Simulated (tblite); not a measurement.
# GFN1-xTB run of CH5AlGeO (SMILES O=[CH][GeH2][AlH2])

Aim: the vertical ionisation energy of CH5AlGeO at GFN1-xTB, from 2 runs. 

The calculation is run with tblite 0.8.0.

6 further runs of the same task are left out: 2 that didn't finish, 4 set aside as unsound or not needed.

### 1 The system as given

CH5AlGeO has 9 atoms, charge 0, and is taken as a singlet. As SMILES, `O=[CH][GeH2][AlH2]`. The shape is that of a PBE0-D4/def2-TZVP optimisation. This is one conformer, not always the lowest.

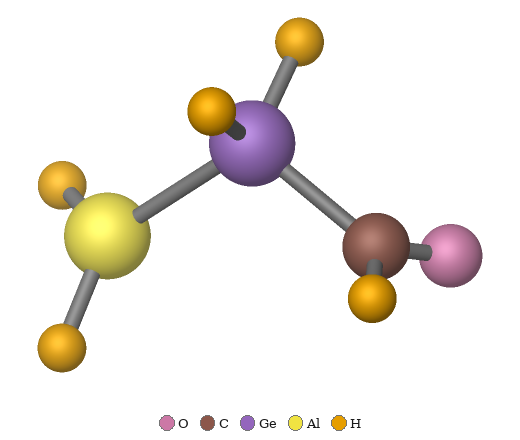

Viewed from a chosen angle; oxygen pink, carbon brown, germanium purple, aluminium yellow, hydrogen amber.

### 2 Energy and gradient at GFN1-xTB

The input, start.xyz:

```xyz
9
start geometry
O     -0.559900     0.933700    -2.383700
C      0.288100     0.366900    -1.753500
Ge     0.548000     0.626500     0.225200
Al    -0.849600    -1.010200     1.461300
H      0.962400    -0.366200    -2.257100
H      0.229300     2.100100     0.528800
H      2.052000     0.385500     0.486200
H     -0.703300    -2.549400     1.107400
H     -1.878600    -0.533100     2.568200
```

The input, job.py:

```python
import json
import numpy as np
from tblite.interface import Calculator
from tblite.interface import symbols_to_numbers

symbols = list(map(str, np.loadtxt("start.xyz", skiprows=2, usecols=0, dtype=str, ndmin=1)))
numbers = np.array(symbols_to_numbers(symbols))
positions = np.loadtxt("start.xyz", skiprows=2, usecols=(1, 2, 3), ndmin=2) / 0.529177210903

xtb = Calculator("GFN1-xTB", numbers, positions, charge=0, uhf=0)
res = xtb.singlepoint()

print(f"Energy: {res.get('energy') * 27.211386:.8f} eV")
eps = np.atleast_2d(res.get("orbital-energies")) * 27.211386
occ = np.atleast_2d(res.get("orbital-occupations"))
filled = occ.sum(axis=0) if eps.shape[0] == 1 else occ[0]
homo = np.nonzero(filled > 0.5)[0].max()
print("  MO   occupation   energy/eV")
for i in range(max(0, homo - 4), min(eps.shape[1], homo + 5)):
    print(f"{i + 1:4d} {filled[i]:10.4f} {eps[0, i]:12.4f}")
mu = res.get("dipole") * 2.541746
print(f"Dipole moment: {np.linalg.norm(mu):.4f} D, components " + " ".join(f"{c:.4f}" for c in mu))
q = res.get("charges")
g = res.get("gradient")
print("atom     charge      dE/dx        dE/dy        dE/dz   (Eh/bohr)")
for i, s in enumerate(symbols):
    print(f"{s:<2}{i + 1:<3} {q[i]:9.4f} {g[i, 0]:12.7f} {g[i, 1]:12.7f} {g[i, 2]:12.7f}")
print(f"gradient norm {np.linalg.norm(g):.6f} Eh/bohr")
out = {k: np.asarray(res.get(k)).tolist() for k in ("energy", "gradient", "charges", "dipole", "orbital-energies", "orbital-occupations")}
out.update(symbols=symbols, positions=(positions * 0.529177210903).tolist())
json.dump(out, open("results.json", "w"))
```

The run is started by

```sh
python job.py
```

The log of the run:

```text
------------------------------------------------------------
  cycle        total energy    energy error   density error
------------------------------------------------------------
      1     -12.05092577507  -1.2131500E+01   4.5558244E-01
      2     -12.25209861841  -2.0117284E-01   2.8007356E-01
      3     -12.32005310331  -6.7954485E-02   1.6077015E-01
      4     -12.38852970323  -6.8476600E-02   6.0511080E-02
      5     -12.39465465102  -6.1249478E-03   1.1543236E-02
      6     -12.39472019849  -6.5547471E-05   3.6941090E-03
      7     -12.39473073082  -1.0532330E-05   1.9624604E-03
      8     -12.39473801937  -7.2885510E-06   9.1762049E-04
      9     -12.39473919728  -1.1779117E-06   2.1412207E-04
     10     -12.39473933985  -1.4256782E-07   5.2909007E-05
     11     -12.39473934407  -4.2199115E-09   2.5255228E-05
     12     -12.39473934603  -1.9591955E-09   1.6686198E-06
------------------------------------------------------------

 total:                                   0.005 sec
Energy: -337.27803671 eV
  MO   occupation   energy/eV
   7     2.0000     -14.8070
   8     2.0000     -13.3616
   9     2.0000     -13.0337
  10     2.0000     -11.9878
  11     2.0000     -11.2813
  12     0.0000      -8.5935
  13     0.0000      -7.5949
  14     0.0000      -6.9706
  15     0.0000      -6.4354
Dipole moment: 3.5075 D, components 1.4833 -2.2330 2.2619
atom     charge      dE/dx        dE/dy        dE/dz   (Eh/bohr)
O 1     -0.4272    0.0064444   -0.0026923    0.0026600
C 2      0.3275   -0.0096540   -0.0020442   -0.0068255
Ge3     -0.0269    0.0079630    0.0093639   -0.0059098
Al4      0.3800   -0.0075585   -0.0089337    0.0051655
H 5      0.0228    0.0000562    0.0023911    0.0010608
H 6     -0.0182   -0.0059558    0.0060078    0.0020057
H 7     -0.0419    0.0066785   -0.0060341    0.0025640
H 8     -0.1118    0.0023335   -0.0016409   -0.0024952
H 9     -0.1043   -0.0003074    0.0035825    0.0017745
gradient norm 0.027385 Eh/bohr
```

Wall time 0.16 s (1 thread of Intel Xeon Platinum 8488C (Sapphire Rapids), shared host).

### 3 The doublet cation, same level

The input, geom.xyz:

```xyz
9

O     -0.559900     0.933700    -2.383700
C      0.288100     0.366900    -1.753500
Ge     0.548000     0.626500     0.225200
Al    -0.849600    -1.010200     1.461300
H      0.962400    -0.366200    -2.257100
H      0.229300     2.100100     0.528800
H      2.052000     0.385500     0.486200
H     -0.703300    -2.549400     1.107400
H     -1.878600    -0.533100     2.568200
```

The input, job.py:

```python
import json
import numpy as np
from ase.io import read
from tblite.ase import TBLite
from ase.units import Hartree
from ase.units import Debye

molecule = read("geom.xyz")
start = molecule.get_positions()

molecule.calc = TBLite(method="GFN1-xTB", charge=1, multiplicity=2)
print(f"Potential energy: {molecule.get_potential_energy() / Hartree:.6f} Eh")
print(f"Dipole: {np.linalg.norm(molecule.get_dipole_moment()) / Debye:.4f} D")
print("Charges:", np.round(molecule.get_charges(), 4))
print("Forces (eV/angstrom):")
for a, F in zip(molecule, molecule.get_forces()):
    print(f"{a.symbol:<2} {F[0]:11.6f} {F[1]:11.6f} {F[2]:11.6f}")
json.dump(dict(energy=molecule.get_potential_energy(), forces=molecule.get_forces().tolist(), dipole=molecule.get_dipole_moment().tolist(), charges=molecule.get_charges().tolist(),
               symbols=molecule.get_chemical_symbols(), start=start.tolist(), final=molecule.positions.tolist()), open("results.json", "w"))
```

The run is started by

```sh
python job.py
```

The log of the run:

```text
------------------------------------------------------------
  cycle        total energy    energy error   density error
------------------------------------------------------------
      1     -11.56584837189  -1.1646423E+01   4.5109113E-01
      2     -11.68796524808  -1.2211688E-01   2.5610684E-01
      3     -11.68828512663  -3.1987855E-04   2.0150468E-01
      4     -11.88283184506  -1.9454672E-01   5.5448164E-02
      5     -11.88532818258  -2.4963375E-03   3.6663738E-02
      6     -11.88902993046  -3.7017479E-03   7.7166543E-03
      7     -11.88908149791  -5.1567452E-05   4.7411448E-03
      8     -11.88913271391  -5.1215998E-05   2.1375350E-03
      9     -11.88914712649  -1.4412583E-05   1.1613089E-03
     10     -11.88915259487  -5.4683845E-06   9.1236473E-05
     11     -11.88915263304  -3.8163288E-08   6.0098174E-06
------------------------------------------------------------

 total:                                   0.005 sec
Potential energy: -11.889153 Eh
Dipole: 3.8614 D
Charges: [-0.3146  0.358   0.3258  0.5443  0.1057  0.0194 -0.0039 -0.028  -0.0068]
Forces (eV/angstrom):
O     0.932784   -0.369957    1.068051
C    -1.111957   -0.017529   -1.384879
Ge    0.189954    0.379917    0.147376
Al   -0.400012   -0.454807    0.208401
H     0.129595    0.111885    0.151084
H     0.118302   -0.218399    0.068570
H    -0.263490    0.113524    0.043864
H     0.126472    0.325762   -0.037968
H     0.278353    0.129604   -0.264498
```

Run time: 0.52 s. Hardware: 1 thread of Intel Xeon Platinum 8488C (Sapphire Rapids), shared host.

### 4 What came out

At GFN1-xTB:

| quantity | value |
| --- | --- |
| singlet CH5AlGeO: total energy | -12.39474 Eh |
| singlet CH5AlGeO: dipole moment | 3.51 D |
| singlet CH5AlGeO: HOMO energy | -11.28 eV |
| singlet CH5AlGeO: LUMO energy | -8.59 eV |
| singlet CH5AlGeO: HOMO–LUMO gap | 2.69 eV |
| singlet CH5AlGeO: largest force on an atom | 0.701 eV/Å |
| doublet cation: total energy | -11.88915 Eh |
| doublet cation: largest force on an atom | 1.776 eV/Å |
| vertical ionisation energy (to the doublet cation) | 13.758 eV |

In words: The vertical ionisation energy comes to 13.76 eV (317 kcal/mol). The largest force (singlet CH5AlGeO) is 0.70 eV/Å: the shape isn't a stationary point for this species at this level. No empirical shift is applied, and without it xTB methods put this difference several eV too high. Mulliken charges (singlet CH5AlGeO) run from -0.43 on O1 to +0.38 on Al4. Mulliken charges (doublet cation) run from -0.31 on O1 to +0.54 on Al4.
